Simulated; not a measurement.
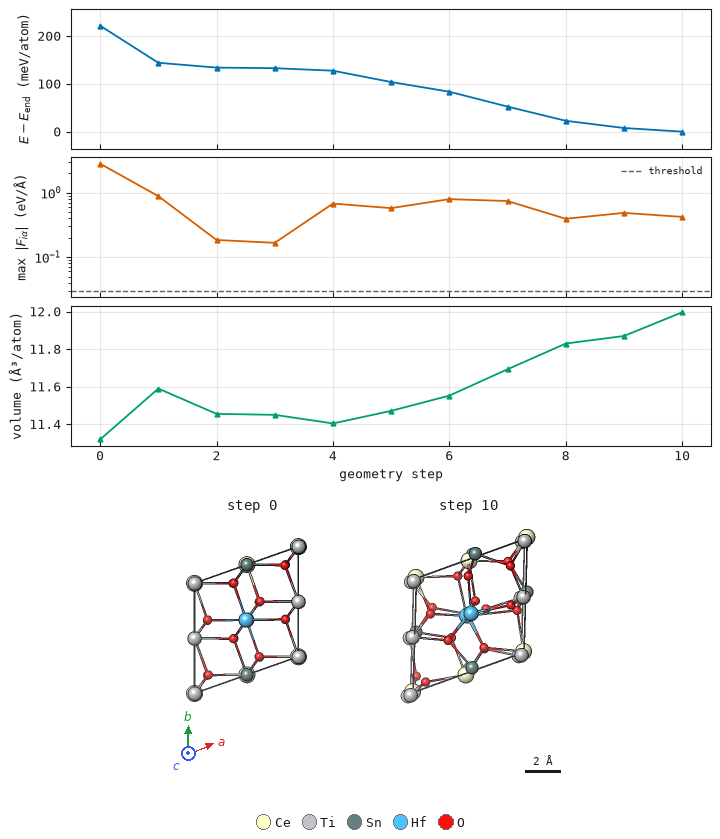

First and last geometry of a relaxation of a crystal of CeHfTiSnO8 (a generated structure, set up in P1), with the history of the run. Style: ball-and-stick. Shown: the cell of the calculation, reduced to other axes, along the c axis. Lengths and directions refer to the drawn axes.

Level of theory: DFT PBE+U, scalar-relativistic, plane waves, PAW. Settings: plane-wave cutoff 420 eV; k-point mesh 4 × 4 × 4; occupations gaussian; smearing width 0.05 eV; U Ce 4.0, Ti 3.0 eV; no spin polarisation; cell and atoms relaxed; force threshold 0.03 eV/Å; at most 45 steps.

### What do the curves and the structures tell?

The run was cut off at its time limit before the relaxation converged, so the last structure is only a point on the way. The atom that moves furthest relative to the cell is an O atom (0.72 Å roughly along [1 −3 1]). Largest moves by element: O 0.72 Å, Sn 0.31 Å, Ti 0.31 Å, Ce 0.20 Å, Hf 0.19 Å. The volume changes by +6.0 %, with a 7.269 → 7.687 Å (+5.7 %), b 7.269 → 7.455 Å (+2.5 %), c 7.269 → 7.118 Å (−2.1 %), α 60.0° → 60.7°, γ 60.0° → 59.1°. Near-neighbour distances that change, for instance: O–Sn 2.242 → 3.206 Å, O–Ti 2.234 → 3.176 Å, O–Ti 2.232 → 3.144 Å, O–Sn 2.251 → 3.111 Å. Bonds break, among them: O–Sn (2.18 → 2.99 Å), O–Sn (2.24 → 3.21 Å), O–Sn (2.25 → 3.11 Å), O–Ti (2.23 → 3.14 Å). Bond angles that change, for instance: O–Sn–O 111.1° → 150.0°, O–Ti–O 108.5° → 141.5°, Ti–O–Hf 108.4° → 138.6°. The energy falls by 222 meV per atom in 10 geometry steps. The largest force component goes from 2.8 to 0.42 eV/Å. Pressure: 5.12 GPa at the start and −0.41 GPa at the end. The run took 9 min on 8 threads of Arm Neoverse V1, with other jobs on the host, peak memory 3 GiB.

| step | E − E(0), meV/atom | largest force component, eV/Å | pressure, GPa | volume, Å³/atom |
| --- | --- | --- | --- | --- |
| 0 | 0.00 | 2.8160 | 5.12 | 11.318 |
| 1 | -77.55 | 0.8843 | -3.12 | 11.590 |
| 2 | -87.63 | 0.1847 | -0.67 | 11.455 |
| 3 | -88.81 | 0.1669 | -0.58 | 11.450 |
| 4 | -94.10 | 0.6779 | 1.82 | 11.404 |
| 5 | -117.78 | 0.5763 | 1.10 | 11.471 |
| 6 | -138.01 | 0.7946 | 1.19 | 11.552 |
| 7 | -169.13 | 0.7425 | 1.06 | 11.692 |
| 8 | -198.78 | 0.3940 | -0.13 | 11.829 |
| 9 | -213.91 | 0.4863 | 0.13 | 11.870 |
| 10 | -221.53 | 0.4214 | -0.41 | 11.996 |
